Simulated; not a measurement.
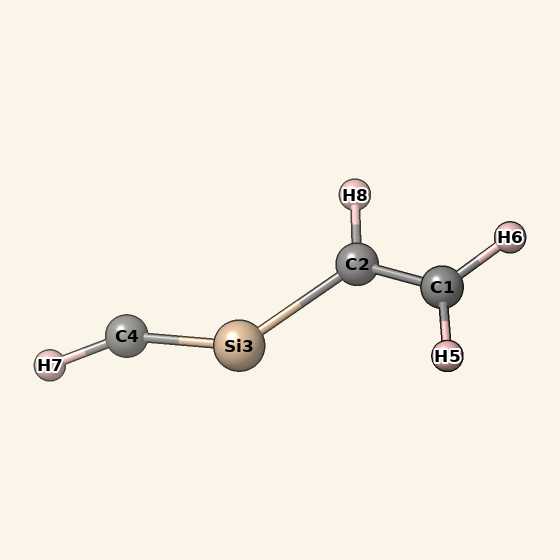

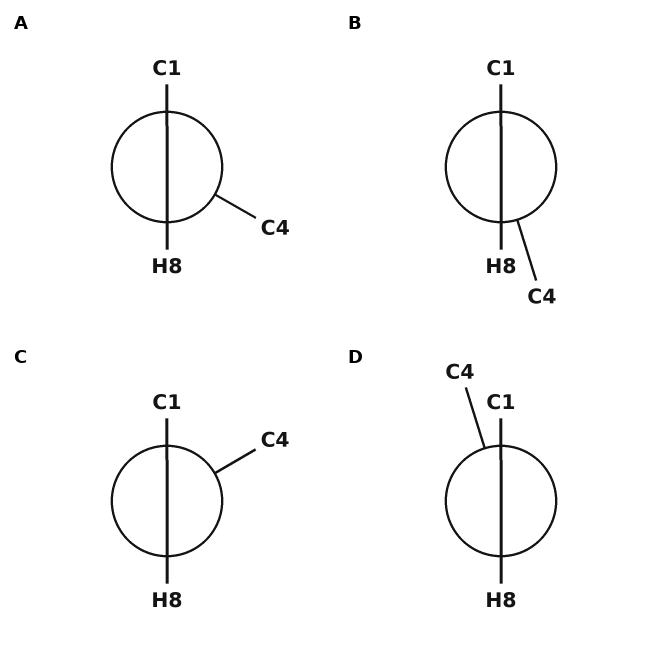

Depth is shown by fading: the farther an atom, the more it takes the colour of the background. Bonds that would overlap in a projection are set slightly apart. The computed structure is the end point of a PBE0-D4/def2-TZVP optimisation. No frequency run is at hand to confirm it as a minimum.

Question: Which Newman projection shows the view along C2–Si3, with C2 in front?

Answer: B. The torsion angle C1–C2–Si3–C4 is 180°, antiperiplanar (anti).

Timing: the PBE0-D4/def2-TZVP run behind this (8 atoms in its input) took 29 s of wall time on 2 threads of Arm Neoverse V2. The host was shared, so the time is rough. The program was a development build.
